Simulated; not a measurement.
## Al(100) / 5.5 Å vacuum / Au(100): current against voltage

Wanted: I(V), the biased transmission and the potential profile of Al(100) / 5.5 Å vacuum / Au(100).

Program: an electronic-structure code. Level of theory: plane-wave DFT, PBE, PAW files; density and current solved under bias between two reservoirs (Landauer), atoms on ideal sites; PAW set soft_1. Results are calculated unless marked as measured.

## Step 1: Set-up

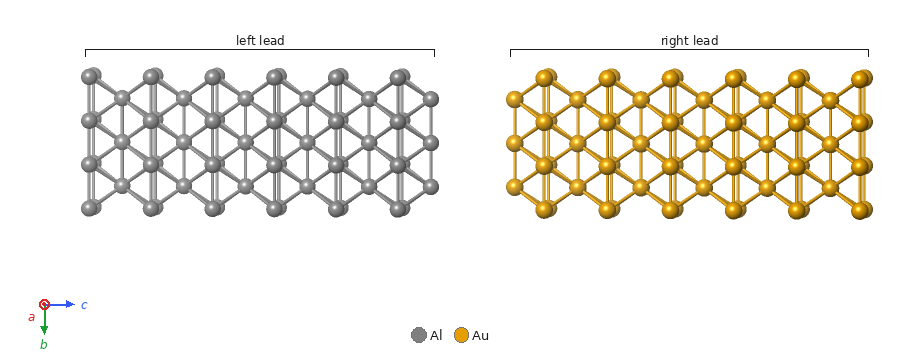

Start, viewed from the side, with the c axis across the page; aluminium grey, gold orange. 1×3×1 cells are drawn. Some periodic images of atoms are drawn too.

The cell holds 24 atoms: 12 Al and 12 Au. Cell: a = 2.862 Å, b = 2.862 Å, c = 64.531 Å, α = 90.0°, β = 90.0°, γ = 90.0°. It derives from Al and Au. Regions: left lead, 12 atoms (12 Al); right lead, 12 atoms (12 Au). Vacuum lies along c.

## Step 2: The bias sweep

The density is solved on a 7×7 mesh with one point along the slab's normal, since vacuum closes the cell; the transmission takes a finer 14×14 mesh, because tunnelling weighs small parts of the zone. The current is taken at 300 K, and the energy step of 0.036 eV resolves that Fermi function; the density is filled with the wider smearing of 0.1 eV, which the coarser mesh needs. The outer part of each lead acts as a reservoir. Both signs of the bias are run because the two electrodes differ.

The input, input.yaml:

```yaml
crystal:
  lattice:
    - [2.862347037, 0.0, 0.0]
    - [0.0, 2.862347037, 0.0]
    - [0.0, 0.0, 64.5310366225]
  atoms:
    - { symbol: Al, position: [0.0, 0.0, 0.108474935] }
    - { symbol: Al, position: [0.5, 0.5, 0.1398394551] }
    - { symbol: Al, position: [0.0, 0.0, 0.1712039753] }
    - { symbol: Al, position: [0.5, 0.5, 0.2025684955] }
    - { symbol: Al, position: [0.0, 0.0, 0.2339330156] }
    - { symbol: Al, position: [0.5, 0.5, 0.2652975358] }
    - { symbol: Al, position: [0.0, 0.0, 0.296662056] }
    - { symbol: Al, position: [0.5, 0.5, 0.3280265762] }
    - { symbol: Al, position: [0.0, 0.0, 0.3593910963] }
    - { symbol: Al, position: [0.5, 0.5, 0.3907556165] }
    - { symbol: Al, position: [0.0, 0.0, 0.4221201367] }
    - { symbol: Al, position: [0.5, 0.5, 0.4534846569] }
    - { symbol: Au, position: [0.5, 0.5, 0.5387149629] }
    - { symbol: Au, position: [0.0, 0.0, 0.5707886086] }
    - { symbol: Au, position: [0.5, 0.5, 0.6028622542] }
    - { symbol: Au, position: [0.0, 0.0, 0.6349358998] }
    - { symbol: Au, position: [0.5, 0.5, 0.6670095455] }
    - { symbol: Au, position: [0.0, 0.0, 0.6990831911] }
    - { symbol: Au, position: [0.5, 0.5, 0.7311568368] }
    - { symbol: Au, position: [0.0, 0.0, 0.7632304824] }
    - { symbol: Au, position: [0.5, 0.5, 0.7953041281] }
    - { symbol: Au, position: [0.0, 0.0, 0.8273777737] }
    - { symbol: Au, position: [0.5, 0.5, 0.8594514194] }
    - { symbol: Au, position: [0.0, 0.0, 0.891525065] }
kpoints:
  mp_grid: { grid: [7, 7, 1] }
hamiltonian:
  xc: pbe
  pseudopotentials: { kind: paw, paw: { folder: soft_1 } }
scf:
  occupations: { method: fermi_dirac, width: 0.1 }
  max_iter: 80
output:
  current_voltage:
    leads: [[5, 7], [17, 19]]
    bias: [0.8, -0.8, 1.6, -1.6]
    kmesh: [14, 14]
    de: 0.036
    electrode_ends: [11, 12]
  write_potential: true
  write_density: true
  volumetric_format: npy
  elf: true
```

Command:

```sh
$ dft run input.yaml --threads 4 --pin off --max-ram 15360MiB --backend cpu --events-out ev --progress --plain --runs-dir out
```

Numbers of over 12 decimals in the logs are rounded to 6 here.

The log of the run:

```text
Engine: dft, aarch64-unknown-linux-gnu
Pseudopotentials: kind: paw
Pseudopotential: Al, paw, valence charge 3, recommended cutoff 420 eV (normal), soft_1/Al.paw
Pseudopotential: Au, paw, valence charge 19, recommended cutoff 420 eV (normal), soft_1/Au.paw
Functional definition: PBE
  parameter kappa = 0.804
  parameter beta = 0.066725
  exchange = pbe_x(kappa = kappa, mu = beta*pi^2/3)
  correlation = pbe_c(beta = beta)
Crystal: 24 atoms, lattice volume = 528.705 Å³
Basis set: ecut = 420 eV, 10331 PW (Γ)
Bands: 159, of which v1, the nominal top of the filled ones, is band 132 counted from 1 (131 counted from 0)
Symmetry: 8 space group operations
Space group: P4mm (ITA 99), of the structure as read, at distance tolerance 8.1e-5 Å
k-points: 10 of 49
Non-local potential: Al, projectors of the file, l = 0: 2, l = 1: 2, l = 2: 1
Non-local potential: Au, projectors of the file, l = 0: 3, l = 1: 2, l = 2: 2, l = 3: 1
PAW form: soft (Blöchl's): semilocal exchange-correlation on the pseudo side does not see the compensation charge
PAW one-centre angular grid: Al, 110 points (default); XC on 64 Gauss nodes
PAW one-centre angular grid: Au, 590 points (default); XC on 64 Gauss nodes
Initial wavefunctions: pseudopotential atomic-orbital guess
Functional: x = pbe(κ = 0.804, μ = 0.219515), c = pbe(β = 0.066725)
SCF iter   1: F=—  HF=-164275.422754 eV  |F-HF|=—  |Δ(HF+E_count)|=         —  Δρ=8.00e-2  dr2=5.21e3  ethr=3.10e-3  ⟨swp⟩=7.6  Hψ=6805  notcnv=0  defer=23
preconditioner: auto → LDOS  [metal: Δε(μ)=0.026 eV  Ē_g=6.045 eV  σ=0.100 eV  W_gap=0.07  n_scr=132 (ndim 8)  ℏωp=20.9 eV  f_vac=0.201  D(μ)=21.50/eV (n_scr^D=186)  β→1.0]
SCF iter   2: F=—  HF=-164267.427432 eV  |F-HF|=—  |Δ(HF+E_count)|=    8.00e0  Δρ=2.68e-2  dr2=1.25e3  ethr=3.10e-3  ⟨swp⟩=2.7  Hψ=3275  notcnv=0  defer=69
SCF iter   3: F=—  HF=-164266.180234 eV  |F-HF|=—  |Δ(HF+E_count)|=    1.25e0  Δρ=4.50e-2  dr2=1.36e2  ethr=3.10e-3  ⟨swp⟩=2.5  Hψ=3506  notcnv=0  defer=70
SCF iter   4: F=—  HF=-164263.108969 eV  |F-HF|=—  |Δ(HF+E_count)|=    3.07e0  Δρ=5.82e-3  dr2=5.15e1  ethr=3.10e-3  ⟨swp⟩=2.5  Hψ=2826  notcnv=0  defer=78
SCF iter   5: F=—  HF=-164262.943573 eV  |F-HF|=—  |Δ(HF+E_count)|=   1.65e-1  Δρ=3.27e-3  dr2=6.11e-1  ethr=3.10e-3  ⟨swp⟩=2.0  Hψ=1650  notcnv=0  defer=78
SCF iter   6: F=—  HF=-164262.908319 eV  |F-HF|=—  |Δ(HF+E_count)|=   3.53e-2  Δρ=1.14e-3  dr2=9.56e-1  ethr=2.32e-4  ⟨swp⟩=2.7  Hψ=2606  notcnv=0  defer=78
SCF iter   7: F=—  HF=-164262.905901 eV  |F-HF|=—  |Δ(HF+E_count)|=   2.42e-3  Δρ=2.29e-4  dr2=2.68e-3  ethr=2.32e-4  ⟨swp⟩=1.2  Hψ=1513  notcnv=0  defer=78
SCF iter   8: F=—  HF=-164262.905392 eV  |F-HF|=—  |Δ(HF+E_count)|=   5.09e-4  Δρ=9.46e-5  dr2=1.79e-3  ethr=1.01e-6  ⟨swp⟩=2.1  Hψ=2226  notcnv=0  defer=78
SCF iter   9: F=—  HF=-164262.905394 eV  |F-HF|=—  |Δ(HF+E_count)|=   2.14e-6  Δρ=1.94e-5  dr2=5.44e-6  ethr=6.76e-7  ⟨swp⟩=1.0  Hψ=1506  notcnv=0  defer=78
SCF iter  10: F=—  HF=-164262.905375 eV  |F-HF|=—  |Δ(HF+E_count)|=   1.84e-5  Δρ=1.37e-5  dr2=1.11e-5  ethr=2.06e-9  ⟨swp⟩=2.4  Hψ=2854  notcnv=0  defer=78
SCF iter  11: F=—  HF=-164262.905375 eV  |F-HF|=—  |Δ(HF+E_count)|=   4.32e-8  Δρ=1.00e-5  dr2=8.83e-7  ethr=2.06e-9  ⟨swp⟩=2.0  Hψ=2654  notcnv=0  defer=78
SCF iter  12: F=-164262.905375 eV  HF=-164262.905375 eV  |F-HF|=2.39e-8  |Δ(HF+E_count)|=   2.10e-7  Δρ=1.73e-6  dr2=3.87e-8  ethr=3.79e-11  ⟨swp⟩=16.6  Hψ=6813  notcnv=0
SCF 1 converged in 12 iterations: F = -164262.905375 eV  dr2 = 3.87e-8
  greatest PAW one-centre occupation: 1.000 electrons in one spin orbital (limit 2), on the Au atom at site 21 (counted from 0), in its partial waves of l = 0
bias +0 V, iteration  1: dr2 3.96e-1 eV, mean Fermi level 9.8099 eV
bias +0 V, iteration  2: dr2 3.38e-3 eV, mean Fermi level 9.8091 eV
bias +0 V, iteration  3: dr2 1.30e-3 eV, mean Fermi level 9.8098 eV
bias +0 V, iteration  4: dr2 3.64e-5 eV, mean Fermi level 9.8095 eV
bias +0 V, iteration  5: dr2 4.26e-6 eV, mean Fermi level 9.8095 eV
bias +0 V, iteration  6: dr2 2.61e-7 eV, mean Fermi level 9.8095 eV
bias +0 V, iteration  7: dr2 1.18e-8 eV, mean Fermi level 9.8094 eV
bias +0.8 V, iteration  1: dr2 1.79e2 eV, mean Fermi level 9.7139 eV
bias +0.8 V, iteration  2: dr2 2.78e1 eV, mean Fermi level 9.7701 eV
bias +0.8 V, iteration  3: dr2 4.11e-2 eV, mean Fermi level 9.8149 eV
bias +0.8 V, iteration  4: dr2 4.28e-3 eV, mean Fermi level 9.8092 eV
bias +0.8 V, iteration  5: dr2 8.87e-5 eV, mean Fermi level 9.8087 eV
bias +0.8 V, iteration  6: dr2 5.71e-6 eV, mean Fermi level 9.8086 eV
bias +0.8 V, iteration  7: dr2 1.42e-6 eV, mean Fermi level 9.8086 eV
bias +0.8 V, iteration  8: dr2 1.42e-7 eV, mean Fermi level 9.8086 eV
bias +0.8 V, iteration  9: dr2 9.77e-9 eV, mean Fermi level 9.8086 eV
bias -0.8 V, iteration  1: dr2 4.20e-3 eV, mean Fermi level 9.8082 eV
bias -0.8 V, iteration  2: dr2 7.62e-4 eV, mean Fermi level 9.8101 eV
bias -0.8 V, iteration  3: dr2 5.26e-6 eV, mean Fermi level 9.8115 eV
bias -0.8 V, iteration  4: dr2 1.12e-6 eV, mean Fermi level 9.8118 eV
bias -0.8 V, iteration  5: dr2 9.31e-7 eV, mean Fermi level 9.8119 eV
bias -0.8 V, iteration  6: dr2 9.17e-8 eV, mean Fermi level 9.8118 eV
bias +1.6 V, iteration  1: dr2 1.40e-2 eV, mean Fermi level 9.8009 eV
bias +1.6 V, iteration  2: dr2 1.54e-3 eV, mean Fermi level 9.8049 eV
bias +1.6 V, iteration  3: dr2 1.35e-4 eV, mean Fermi level 9.8065 eV
bias +1.6 V, iteration  4: dr2 4.17e-6 eV, mean Fermi level 9.8073 eV
bias +1.6 V, iteration  5: dr2 7.38e-7 eV, mean Fermi level 9.8074 eV
bias +1.6 V, iteration  6: dr2 1.13e-7 eV, mean Fermi level 9.8074 eV
bias +1.6 V, iteration  7: dr2 5.51e-9 eV, mean Fermi level 9.8074 eV
bias -1.6 V, iteration  1: dr2 8.14e-3 eV, mean Fermi level 9.8079 eV
bias -1.6 V, iteration  2: dr2 8.46e-4 eV, mean Fermi level 9.8112 eV
bias -1.6 V, iteration  3: dr2 3.68e-4 eV, mean Fermi level 9.8125 eV
bias -1.6 V, iteration  4: dr2 4.23e-5 eV, mean Fermi level 9.8134 eV
bias -1.6 V, iteration  5: dr2 1.20e-5 eV, mean Fermi level 9.8134 eV
bias -1.6 V, iteration  6: dr2 1.71e-6 eV, mean Fermi level 9.8135 eV
bias -1.6 V, iteration  7: dr2 3.29e-7 eV, mean Fermi level 9.8134 eV
bias -1.6 V, iteration  8: dr2 2.87e-8 eV, mean Fermi level 9.8134 eV
transmission: 126 of 1188 steps passed
transmission: 242 of 1188 steps passed
[...]
transmission: 1188 of 1188 steps passed
WARN: The output density's exchange-correlation potential varies sharply where the density is thin. Do not read a vacuum level from v_tot or v_xc, or from such a field of the output density. On a cell that repeats whose density bears no net charge and no dipole along the vacuum's axis use v_es (v_loc + v_h of the components); under efield.dipole_correction with no amplitude use v_es + v_field, which holds any externa [...]
SCF converged after 12 iterations
Free energy (F): -164262.905375 eV
Harris-Foulkes:  -164262.905375 eV  (|F-HF|=2.39e-8)
Internal energy: -164262.651310 eV  (E = F + TS)
E sigma→0 (E₀):  -164262.778343 eV
Entropy (-TS):   -0.254065 eV (-10.586 meV/atom)
Fermi energy:    9.807424 eV
--- Per-component energies (eV) ---
  E_band       = -4717.024694
  E_kinetic    = 7203.734652
  E_local      = -1780724.584472  (includes V_loc(G=0)·N_el)
  E_nonlocal   = 1297.142402
  E_hartree    = 887894.024110
  E_xc         = -3033.191925
  E_vxc        = -3484.065496  (∫ρ·V_xc dr)
  E_paw        = -122412.896463  (= ΣΔE_a)
  E_vpaw       = -4797.139047  (= ΣTr[D̂ρ^β])
  E_aug_tail   = 0.020306  (compensation charges beyond the density's cutoff)
  E_ewald      = 845513.100080
  E_smearing   = -0.254065  (= −TS)
  E_closure    = -0.000000  (closes the sum)
  Σ components = -164262.905375   (vs F -164262.905375, Δ=0.00e0)
--- Band table (eV; the first three rows and the last of 10) ---
  k-point 0: bands = [... 128 lower, 8.2013, 8.2013, 8.3068, 9.2029, 9.4428, 10.4353, 10.6328, 10.8567, ... 23 higher]
  k-point 1: bands = [... 128 lower, 8.1695, 8.7832, 9.5409, 9.6963, 10.6841, 10.8625, 11.4068, 11.5974, ... 23 higher]
  k-point 2: bands = [... 128 lower, 8.1514, 8.3334, 8.5174, 8.6943, 9.0166, 9.2136, 9.6051, 10.2300, ... 23 higher]
  k-point 9: bands = [... 128 lower, 9.8355, 9.8474, 10.2703, 10.3947, 10.4361, 10.4557, 10.4668, 10.5656, ... 23 higher]
--- Current–voltage curve ---
  leads      : [5, 7] from 7.00 to 29.26 and [17, 19] from 34.76 to 57.53 Å, reservoirs outside 21.17 and 43.04
  electrodes : end at 29.26 and 34.76 Å
  density    : 207 bands, filled at a thermal energy of 1.000e-1 eV; current at 300 K
  bias (V)   current (A)   every other point   every other energy   edges, levels   drop (V)   electrons moved   misfit (meV)   iterations
        +0      0.0000e0            0.0000e0             0.0000e0        0.0000e0     +0.000            0.00e0          169.1   7
      +0.8     8.4315e-7           5.7322e-7            8.4316e-7      2.0849e-11     +0.788           1.29e-2          173.3   9
      -0.8    -8.8941e-7          -1.0529e-6           -8.9197e-7      2.7924e-10     -0.783          -1.30e-2          165.0   6
      +1.6     1.4227e-6           1.1892e-6            1.4229e-6      1.8276e-10     +1.572           2.53e-2          182.0   7
      -1.6    -1.8251e-6          -1.8747e-6           -1.8277e-6      3.7185e-10     -1.570          -2.61e-2          159.3   8
  At 0 V the conductance is 7.9652e-7 S, 9.7220e12 S/m².
```

The job ended after 11 min (4 threads of Arm Neoverse V2, shared host; peak memory 2.9 GiB).

Numbers from this step:

| Quantity | Value |
| --- | --- |
| free energy | -164262.9054 eV |
| energy at zero smearing | -164262.7783 eV |
| Fermi energy | 9.807 eV |
| conductance at 0 V | 9.72e12 S/m² |
| conductance at 0 V per cell | 0.01028 G₀ |
| current at 0.8 V | 8.43e-7 A |
| voltage drop at 0.8 V | 0.7877 V |
| current at -0.8 V | -8.89e-7 A |
| voltage drop at -0.8 V | -0.7828 V |
| current at 1.6 V | 1.42e-6 A |
| voltage drop at 1.6 V | 1.572 V |
| current at -1.6 V | -1.83e-6 A |
| voltage drop at -1.6 V | -1.570 V |
| cell area | 8.193 Å² |
| I/V at the lowest positive bias, per cell | 0.01360 G₀ |

Cell area 8.193 Å². The current through one cell, I by bias:

```tsv
bias (V)	current through one cell, I (μA)
-1.60	-1.83
-0.80	-0.889
0.00	0
0.80	0.843
1.60	1.42
```

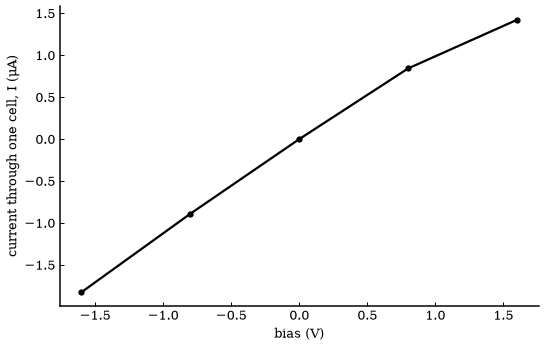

Current through one cell, I against bias.

Curves for up to five of the biases; the window between the two Fermi levels is ±V/2. Transmission per spin, zone mean against energy, zero at the mean Fermi level; read off at these points:

```tsv
energy (eV)	0 V	0.8 V	-0.8 V	1.6 V	-1.6 V
-1.00	-	-	-	0.00255	0.00640
-0.80	-	-	-	0.00324	0.00699
-0.60	-	0.00681	0.00939	0.00348	0.00968
-0.40	-	0.00576	0.00750	0.00491	0.00999
-0.20	0.0167	0.00950	0.0130	0.00948	0.0107
-0.14	0.0109	0.0368	0.0237	0.00696	0.0112
0.00	0.0102	0.0119	0.0131	0.00767	0.0140
0.20	0.0184	0.0214	0.0149	0.0166	0.0150
0.32	-	0.0127	0.0167	0.0324	0.0165
0.40	-	0.0137	0.0217	0.0144	0.0194
0.47	-	0.0151	0.0240	0.0130	0.0191
0.58	-	0.0264	0.0196	0.0319	0.0199
0.60	-	0.0339	0.0199	0.0211	0.0202
0.80	-	-	-	0.0160	0.0247
1.00	-	-	-	0.0317	0.0302
```

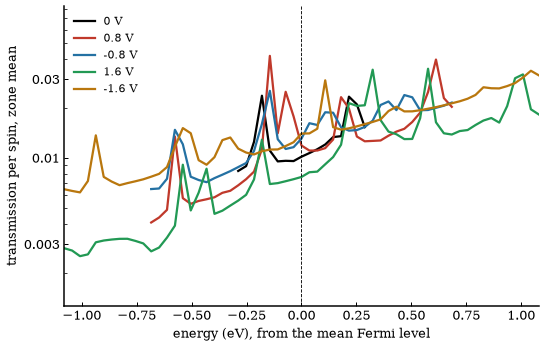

Transmission per spin, zone mean against energy.

Open channels of the leads at 0 V, zone mean against energy, zero at the Fermi level:

```tsv
energy (eV)	channels left	channels right
-0.288	1.62	0.923
-0.252	1.54	0.923
-0.216	1.56	0.923
-0.180	1.60	0.913
-0.144	1.60	0.883
-0.108	1.62	0.862
-0.072	1.66	0.862
-0.036	1.66	0.883
0.000	1.62	0.903
0.036	1.62	0.903
0.072	1.62	0.903
0.108	1.70	0.903
0.144	1.68	0.923
0.180	1.67	0.923
0.216	1.63	0.944
0.252	1.63	0.944
0.288	1.63	0.944
```

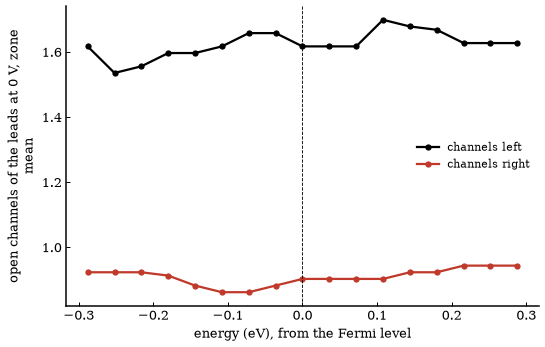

Open channels of the leads at 0 V, zone mean against energy.

The Hartree potential energy less that at 0 V, planar mean by z:

```tsv
z (Å)	0.8 V (eV)	-0.8 V (eV)	1.6 V (eV)	-1.6 V (eV)
0	0.00317	-0.0279	0.00469	-0.0507
10	0.399	-0.390	0.797	-0.785
20	0.396	-0.383	0.790	-0.770
30	0.400	-0.394	0.791	-0.794
40	-0.392	0.395	-0.780	0.789
50	-0.399	0.400	-0.800	0.799
60	-0.328	0.319	-0.659	0.640
```

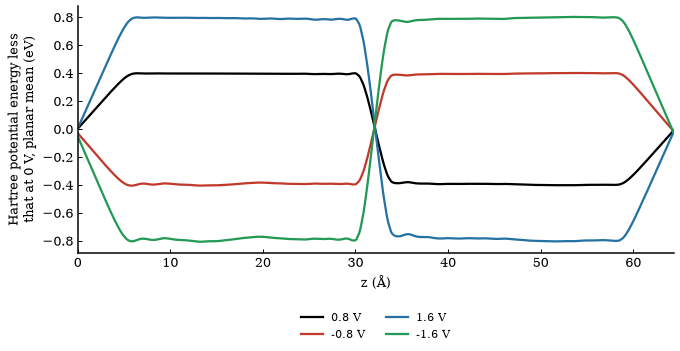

Hartree potential energy less that at 0 V, planar mean against z.

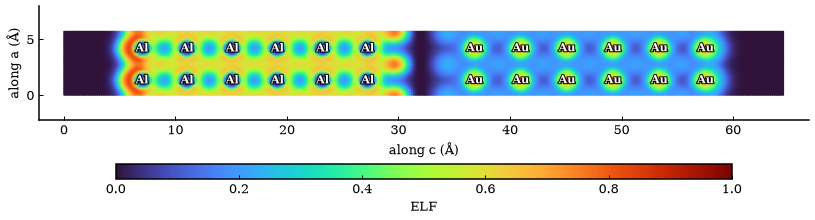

ELF in the ca plane at fractional y = 0.000, with atoms of Al and Au within 0.2 Å of it. It is the smooth field of the valence electrons, not physical close to the nuclei. The map starts off the cell's origin, so that atoms lie inside it.

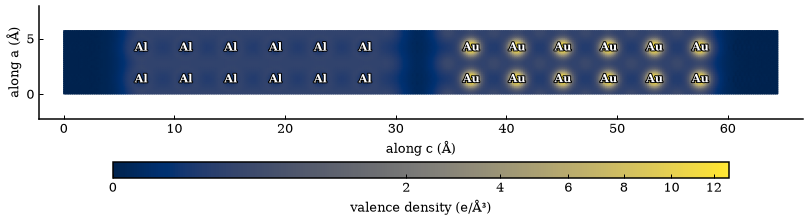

Valence density in the ca plane at fractional y = 0.000, with atoms of Al and Au within 0.2 Å of it. It is the smooth field of the valence electrons, not physical close to the nuclei. The map starts off the cell's origin, so that atoms lie inside it. The colour scale is stretched toward low values.

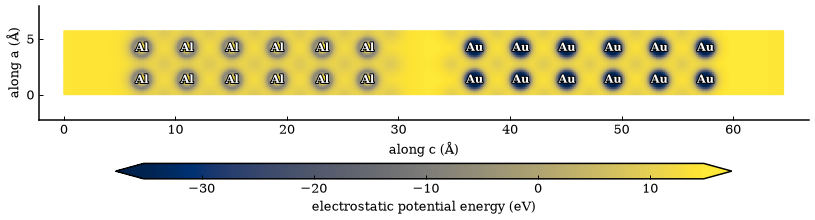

Electrostatic potential energy in the ca plane at fractional y = 0.000, with atoms of Al and Au within 0.2 Å of it. With pseudopotentials it is smooth inside the atoms' cores, unlike the true potential. The map starts off the cell's origin, so that atoms lie inside it.

The biased cycles converged, and the potential of a lead differs from one period to the next by at most 182 meV, more than the few hundredths of an eV wanted.

By hand: at 1.6 V the transmission averages 0.0109 per spin between −V/2 and V/2, so I ≈ G0 T V = 7.748×10⁻⁵ S × 0.0109 × 1.6 V = 1.4e-6 A, against 1.4e-6 A from the program's sum.

## Step 3: Differences of the sweep

This step: plane-wave DFT, PBE, PAW files; density and current solved under bias between two reservoirs (Landauer), differences of the sweep; PAW set soft_1.

The dI/dV by differences by bias:

```tsv
bias (V)	dI/dV by differences (G0 a cell)
-1.200	0.0151
-0.400	0.0143
0.400	0.0136
1.200	0.00935
```

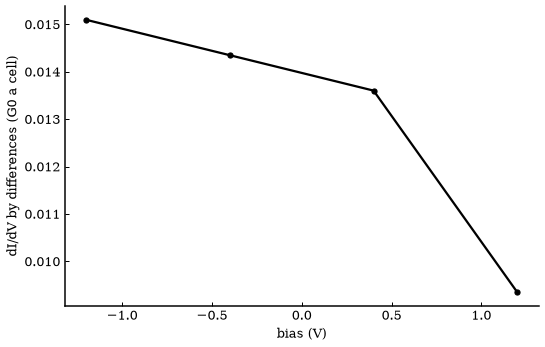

dI/dV by differences against bias.

Rectification, by row:

```tsv
|V| (V)	I(+V) / |I(-V)|
0.8	0.948
1.6	0.7795
```

## Step 4: Results

- conductance at 0 V: 9.7e12 S/m²
- current density at -1.6 V: -2.23e13 A/m²
- current density at -0.8 V: -1.09e13 A/m²
- current density at 0.8 V: 1.03e13 A/m²
- current density at 1.6 V: 1.74e13 A/m²
- voltage drop at 1.6 V: 1.57 V

**Reading.** The junction passes 1.7e13 A/m² at 1.6 V and has a conductance of 9.7e12 S/m² at 0 V. With 0.010 G0 per surface cell the junction is in the tunnelling regime. 98.2 % of the bias falls between the cuts in the two leads at 1.6 V, the rest at the reservoirs. From 0.8 to 1.6 V in size, I/V changes by a factor of 0.84 on the positive branch (sublinear) and 1.0 on the negative one (near linear). The conductance at 0 V is 0.76 times I/V at 0.8 V: the window of that bias is wider than the energies solved at 0 V, so the cause isn't traced. The leads' potential fails to repeat by up to 182 meV, more than the few hundredths of an eV wanted. On every other k-point the current differs by up to 32 % (at 0.8 V), so the mesh isn't converged. Spin-orbit coupling is left out, which matters for Au. Au(100) is compressed by 0.74 % in plane to fit Al(100), at its own atomic volume.

[Logs are printed without paths, hosts, clocks, repeated set-up lines and the standing remarks that a program may print on its own settings, such as how far it seeks lower states.]

[Hosts, paths, dates, database ids (printed as entryN), source tags and the programs' standing remarks are cut or masked in the printed files.]
